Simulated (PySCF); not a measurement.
# Atomic calculation for Os⁺

- system: Os⁺, configuration 1s2 2s2 2p6 3s2 3p6 3d10 4s2 4p6 4d10 4f14 5s2 5p6 5d6 6s1, multiplicity 6.
- method: unrestricted LDA, jorge-DZP-DKH, spin-free X2C-1e, Gaussian nucleus (PySCF)

Input:
```python
from pyscf import gto, scf, dft, mp, cc
import basis_set_exchange as bse
mol = gto.M(atom="Os 0 0 0", charge=1, spin=5, symmetry="D2h",
            basis=gto.basis.parse(bse.get_basis("jorge-DZP-DKH", elements=["Os"], fmt="nwchem", header=False)),
            nucmod="G")
mf = dft.UKS(mol, xc="LDA,VWN").sfx2c1e()
mf.irrep_nelec = {'Ag': (12, 9), 'B1g': (3, 3), 'B2g': (3, 2), 'B3g': (3, 2), 'Au': (1, 1), 'B1u': (6, 6), 'B2u': (6, 6), 'B3u': (6, 6)}
mf.kernel()
```

The script is an equivalent of what the driver set up; the driver started from orbitals of its own, so the log can be shorter than this script's would be, and it computed the properties (radii, ⟨L²⟩, response) afterwards. It held the occupations shell by shell, which the script's counts by irreducible representation don't always enforce.

The run was one of a batch that the task file lists, launched with:
```bash
OMP_NUM_THREADS=1 python <driver script> TASK.json OUT
```

Output (extracts):
```
damping factor = 0
level_shift factor = 0
DIIS = <class 'pyscf.scf.diis.CDIIS'>
diis_start_cycle = 1
diis_space = 10
diis_damp = 0
SCF conv_tol = 1e-09
SCF conv_tol_grad = None
number electrons alpha = 40  beta = 35
XC functionals = LDA,VWN
    P. A. M. Dirac.,  Math. Proc. Cambridge Philos. Soc. 26, 376 (1930)
    F. Bloch.,  Z. Phys. 57, 545 (1929)
    S. H. Vosko, L. Wilk, and M. Nusair.,  Can. J. Phys. 58, 1200 (1980)
cycle= 1 E= -17157.4547760589  delta_E= -0.0254  |g|= 0.117  |ddm|= 0.491
cycle= 2 E= -17157.4556342281  delta_E= -0.000858  |g|= 0.0796  |ddm|= 0.159
cycle= 3 E= -17157.4569146518  delta_E= -0.00128  |g|= 0.00507  |ddm|= 0.0728
cycle= 4 E= -17157.4569240041  delta_E= -9.35e-06  |g|= 9.31e-05  |ddm|= 0.00703
cycle= 5 E= -17157.4569240079  delta_E= -3.85e-09  |g|= 3.97e-06  |ddm|= 9.39e-05
cycle= 6 E= -17157.4569240079  delta_E= 7.28e-12  |g|= 3.64e-07  |ddm|= 1.1e-05
converged SCF energy = -17157.4569240079  <S^2> = 8.7504933  2S+1 = 6.0001644
```

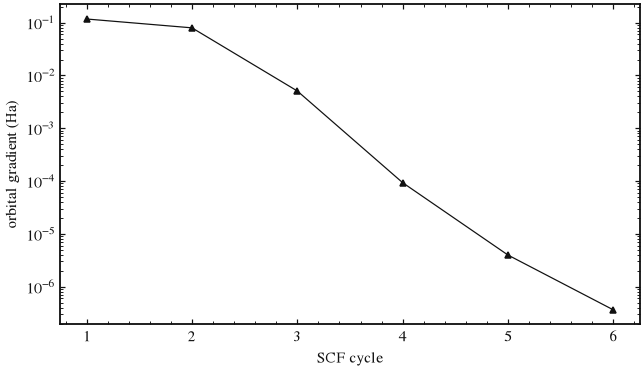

**Figure 1.** Convergence: orbital gradient against the SCF cycle. The residual falls at every step. It goes from 0.12 to 3.6×10⁻⁷ in 6 steps.

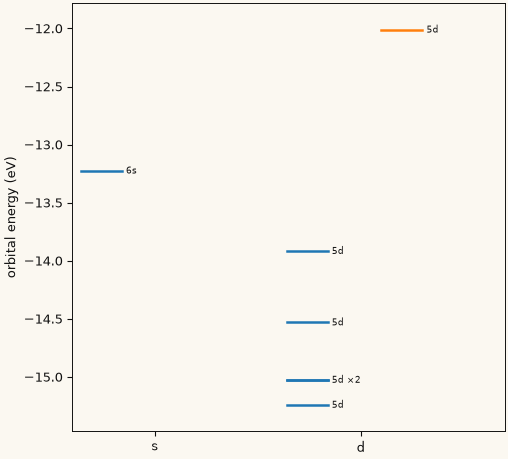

**Figure 2.** Orbital energies of the mean field, from the top down to −15.2 eV, by angular momentum, α spin at the left of each column and β at the right; ×n counts the orbitals under one label. Empty levels that the record names by l alone aren't drawn. The highest filled orbital is 5d β at −12.0 eV, the lowest empty one d β at −12.2 eV.

Results in brief:

| quantity | value |
| --- | --- |
| outcome | converged |
| total energy | −17157.4569 hartree |
| ⟨S²⟩ | 8.750 |
| ⟨L²⟩ | 6.00 |
| SCF iterations | 6 |
| hardware | 1 thread of Arm Neoverse V1, 23 GiB of memory available, shared host |
| wall time | 1.2 s |

Remarks:

The driver held the occupations shell by shell, and empty d levels lie below the filled 5d.
